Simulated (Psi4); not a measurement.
## Run report: GaH₂O₂, single-point calculation

- system: GaH₂O₂, multiplicity 2, SMILES [OH][Ga][OH]
- method: PBE/def2-SVP, UKS (Psi4 1.11)

The geometry comes from this level: PBE0-D4/def2-TZVP.

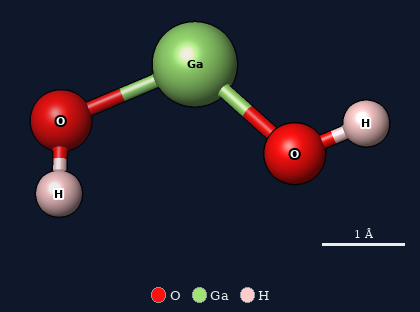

Fig. 1: The input geometry (ball-and-stick view, seen at a tilt). Sticks mark near contacts. Bond lengths as drawn: Ga–O 1.79 to 1.80 Å and H–O 0.96 Å.

Input file (gah2o2.in):
```
memory 1600 MB

molecule {
  0 2
  O     -0.370600     0.021600    -1.274400
  Ga    -0.311700    -0.753800     0.353600
  O      0.618200     0.154900     1.591100
  H     -0.867400    -0.464600    -1.936500
  H      0.981500     0.968200     1.224700
  symmetry c1
}

set basis def2-SVP
set reference uks
set scf_type df
set guess gwh

energy("pbe")
```

Run on 1 thread of Intel Xeon (Granite Rapids), 16 GiB of memory available, shared host.

Run as:
```bash
psi4 -i gah2o2.in -o gah2o2.out -n 1
```

Log:
```
Psi4 1.11 release

   => Loading Basis Set <=

    Name: DEF2-SVP
    Role: ORBITAL
    Keyword: BASIS

         ---------------------------------------------------------
                                   SCF
                              UKS Reference
                        1 Threads,   1525 MiB Core
         ---------------------------------------------------------

  ==> Geometry <==

    Molecular point group: c1
    Full point group: C1

    Geometry (in Angstrom), charge = 0, multiplicity = 2:

       Center              X                  Y                   Z               Mass
    ------------   -----------------  -----------------  -----------------  -----------------
         O           -0.201469624960     0.494008013552    -1.553424663689    15.994914619570
         GA          -0.142569624960    -0.281391986448     0.074575336311    68.925573500000
         O            0.787330375040     0.627308013552     1.312075336311    15.994914619570
         H           -0.698269624960     0.007808013552    -2.215524663689     1.007825032230
         H            1.150630375040     1.440608013552     0.945675336311     1.007825032230

  Running in c1 symmetry.

  Rotational constants: A =      0.73279  B =      0.20838  C =      0.16224 [cm^-1]
  Rotational constants: A =  21968.43876  B =   6247.07589  C =   4863.93773 [MHz]
  Nuclear repulsion =  182.431292115847441

  Charge       = 0
  Multiplicity = 2
  Electrons    = 49
  Nalpha       = 25
  Nbeta        = 24

  ==> Algorithm <==

  SCF Algorithm Type is DF.
  DIIS enabled.
  MOM disabled.
  Fractional occupation disabled.
  Guess Type is GWH.
  Energy threshold   = 1.00e-06
  Density threshold  = 1.00e-06
  Integral threshold = 1.00e-12

  ==> Primary Basis <==

  Basis Set: DEF2-SVP
    Blend: DEF2-SVP
    Number of shells: 30
    Number of basis functions: 70
    Number of Cartesian functions: 75
    Spherical Harmonics?: true
    Max angular momentum: 2

  ==> DFT Potential <==

   => LibXC <=

    Version 7.1.2

   => Composite Functional: PBE <=

    PBE GGA Exchange-Correlation Functional

    Deriv               =              1
    GGA                 =           TRUE
    Meta                =          FALSE

    Exchange Hybrid     =          FALSE
    MP2 Hybrid          =          FALSE

   => Exchange Functionals <=

    1.0000     XC_GGA_X_PBE

   => Correlation Functionals <=

    1.0000     XC_GGA_C_PBE

   => LibXC Density Thresholds  <==

    XC_GGA_C_PBE:  1.00E-12
    XC_GGA_X_PBE:  1.00E-15

   => Molecular Quadrature <=

    Radial Scheme          =       TREUTLER
    Pruning Scheme         =           NONE
    Nuclear Scheme         =       TREUTLER

    Blocking Scheme        =         OCTREE
    BS radius alpha        =              1
    Pruning alpha          =              1
    Radial Points          =             75
    Spherical Points       =            302
    Total Points           =         109231
    Total Blocks           =            873
    Max Points             =            256
    Max Functions          =             69
    Weights Tolerance      =       1.00E-15

   => Loading Basis Set <=

    Name: (DEF2-SVP AUX)
    Role: JKFIT
    Keyword: DF_BASIS_SCF

  ==> Integral Setup <==

  DFHelper Memory: AOs need 0.019 GiB; user supplied 0.952 GiB.
  SCF_SUBTYPE=INCORE selected. In-core MEM_DF algorithm will be used.
  Using in-core AOs.

  ==> MemDFJK: Density-Fitted J/K Matrices <==

    J tasked:                   Yes
    K tasked:                    No
    wK tasked:                   No
    Memory [MiB]:               974
    Algorithm:                 Core
    Schwarz Cutoff:           1E-12
    Mask sparsity (%):       1.1429
    Fitting Condition:        1E-10

   => Auxiliary Basis Set <=

  Basis Set: (DEF2-SVP AUX)
    Blend: DEF2-UNIVERSAL-JKFIT
    Number of shells: 122
    Number of basis functions: 456
    Number of Cartesian functions: 597
    Spherical Harmonics?: true
    Max angular momentum: 5

  Cached 100.0% of DFT collocation blocks in 0.166 [GiB].

  Minimum eigenvalue in the overlap matrix is 2.5923909899E-02.
  Reciprocal condition number of the overlap matrix is 6.5310571440E-03.
    Using symmetric orthogonalization.

  ==> Pre-Iterations <==

  SCF Guess: Generalized Wolfsberg-Helmholtz applied to core Hamiltonian.

   -------------------------------------------------------
    Irrep   Nso     Nmo     Nalpha   Nbeta   Ndocc  Nsocc
   -------------------------------------------------------
     A         70      70      25      24      24       1
   -------------------------------------------------------
    Total      70      70      25      24      24       1
   -------------------------------------------------------

  ==> Iterations <==

                           Total Energy        Delta E     RMS |[F,P]|

   @DF-UKS iter   1: -2050.25768421484963   -2.05026e+03   3.63555e-01 ADIIS
   @DF-UKS iter   2: -2071.12347512196266   -2.08658e+01   5.05016e-02 DIIS/ADIIS
   @DF-UKS iter   3: -2058.57217693073062    1.25513e+01   7.49070e-02 DIIS/ADIIS
   @DF-UKS iter   4: -2075.44872678593356   -1.68765e+01   1.40365e-02 DIIS/ADIIS
   @DF-UKS iter   5: -2074.81443870173052    6.34288e-01   1.87692e-02 DIIS/ADIIS
   @DF-UKS iter   6: -2075.68288928524271   -8.68451e-01   3.40083e-03 DIIS/ADIIS
   @DF-UKS iter   7: -2075.68511107352424   -2.22179e-03   3.38258e-03 DIIS/ADIIS
   @DF-UKS iter   8: -2075.70869591825613   -2.35848e-02   5.74378e-04 DIIS/ADIIS
   @DF-UKS iter   9: -2075.70941383621812   -7.17918e-04   2.21386e-04 DIIS/ADIIS
   @DF-UKS iter  10: -2075.70951415991749   -1.00324e-04   4.02125e-05 DIIS
   @DF-UKS iter  11: -2075.70951953216672   -5.37225e-06   8.61026e-06 DIIS
   @DF-UKS iter  12: -2075.70951966494431   -1.32778e-07   5.22705e-06 DIIS
   @DF-UKS iter  13: -2075.70951972119065   -5.62463e-08   9.53398e-07 DIIS
  Energy and wave function converged.

  ==> Post-Iterations <==

   Electrons on quadrature grid:
      Nalpha   =   25.0000121367 ; deviation = 1.214e-05
      Nbeta    =   24.0000128299 ; deviation = 1.283e-05
      Ntotal   =   49.0000249666 ; deviation = 2.497e-05

   @Spin Contamination Metric:   1.833306393E-03
   @S^2 Expected:                7.500000000E-01
   @S^2 Observed:                7.518333064E-01
   @S   Expected:                5.000000000E-01
   @S   Observed:                5.000000000E-01

    Orbital Energies [Eh]
    ---------------------

    Alpha Occupied:

       1A   -370.898875     2A    -45.317002     3A    -40.173914
       4A    -40.172077     5A    -40.170662     6A    -18.757892
       7A    -18.746143     8A     -5.270604     9A     -3.602650
      10A     -3.597939    11A     -3.594133    12A     -0.885457
      13A     -0.875034    14A     -0.734963    15A     -0.734788
      16A     -0.732405    17A     -0.728215    18A     -0.724175
      19A     -0.450681    20A     -0.415464    21A     -0.324454
      22A     -0.282872    23A     -0.275170    24A     -0.248360
      25A     -0.192571

    Alpha Virtual:

      26A     -0.048640    27A      0.010011    28A      0.017974
      29A      0.088611    30A      0.104742    31A      0.129040
      32A      0.237296    33A      0.279510    34A      0.299505
      35A      0.351529    36A      0.364084    37A      0.394147
      38A      0.495448    39A      0.558966    40A      0.600765
      41A      0.667205    42A      0.934561    43A      0.944099
      44A      0.974770    45A      0.984846    46A      1.029070
      47A      1.095979    48A      1.233548    49A      1.317782
      50A      1.401631    51A      1.406287    52A      1.532355
      53A      1.601299    54A      1.907152    55A      1.957728
      56A      1.971286    57A      1.978233    58A      2.025535
      59A      2.179025    60A      2.181750    61A      2.574632
      62A      2.601451    63A      2.765885    64A      2.851442
      65A      2.873285    66A      2.881776    67A      2.940554
      68A      3.053350    69A      3.606052    70A      3.625902

    Beta Occupied:

       1A   -370.897958     2A    -45.316666     3A    -40.173651
       4A    -40.171418     5A    -40.169891     6A    -18.753412
       7A    -18.743724     8A     -5.269338     9A     -3.600846
      10A     -3.595914    11A     -3.593419    12A     -0.876820
      13A     -0.869861    14A     -0.730807    15A     -0.730440
      16A     -0.730104    17A     -0.725269    18A     -0.720537
      19A     -0.443690    20A     -0.409271    21A     -0.309306
      22A     -0.274515    23A     -0.270919    24A     -0.245863

    Beta Virtual:

      25A     -0.148761    26A     -0.026692    27A      0.020301
      28A      0.030946    29A      0.103138    30A      0.116536
      31A      0.143603    32A      0.252537    33A      0.295558
      34A      0.324051    35A      0.380450    36A      0.392858
      37A      0.411784    38A      0.516383    39A      0.568454
      40A      0.607097    41A      0.681502    42A      0.938932
      43A      0.954268    44A      0.977498    45A      0.993701
      46A      1.035511    47A      1.101872    48A      1.241547
      49A      1.323081    50A      1.401921    51A      1.408727
      52A      1.538546    53A      1.608579    54A      1.922632
      55A      1.974645    56A      1.981314    57A      1.987957
      58A      2.039934    59A      2.184001    60A      2.185027
      61A      2.585732    62A      2.609634    63A      2.777371
      64A      2.858982    65A      2.875285    66A      2.883756
      67A      2.951040    68A      3.063259    69A      3.610222
      70A      3.629925

    Final Occupation by Irrep:
              A
    DOCC [    24 ]
    SOCC [     1 ]
    NA   [    25 ]
    NB   [    24 ]

  @DF-UKS Final Energy: -2075.70951972119065

   => Energetics <=

    Nuclear Repulsion Energy =            182.4312921158474410
    One-Electron Energy =               -3255.7743179275557850
    Two-Electron Energy =                1090.1721864999590252
    DFT Exchange-Correlation Energy =     -92.5386804094416533
    Empirical Dispersion Energy =           0.0000000000000000
    VV10 Nonlocal Energy =                  0.0000000000000000
    Total Energy =                      -2075.7095197211906452

  UHF NO Occupations:
  HONO-2 :   23  A 1.9996712
  HONO-1 :   24  A 1.9995773
  HONO-0 :   25  A 1.0000000
  LUNO+0 :   26  A 0.0004227
  LUNO+1 :   27  A 0.0003288
  LUNO+2 :   28  A 0.0000728
  LUNO+3 :   29  A 0.0000330

Computation Completed

Properties will be evaluated at   0.000000,   0.000000,   0.000000 [a0]

Properties computed using the SCF density matrix

 Multipole Moments:

 ------------------------------------------------------------------------------------
     Multipole            Electronic (a.u.)      Nuclear  (a.u.)        Total (a.u.)
 ------------------------------------------------------------------------------------

 L = 1.  Multiply by 2.5417464519 to convert [e a0] to [Debye]
 Dipole X            :         -1.6403114            1.3598250           -0.2804865
 Dipole Y            :         -3.3794240            3.2045837           -0.1748403
 Dipole Z            :          1.1220603           -1.6796047           -0.5575443
 Magnitude           :                                                    0.6481493

 ------------------------------------------------------------------------------------

	total time  =          3 seconds =       0.05 minutes

    Psi4 run time: 0:00:03.46
```

Summary:

```csv
quantity,value
outcome,converged
total energy,−2075.709520 hartree
basis functions,70
⟨S²⟩,0.752
dipole moment,1.65 D
wall time,4.5 s
peak memory,0.39 GiB
```
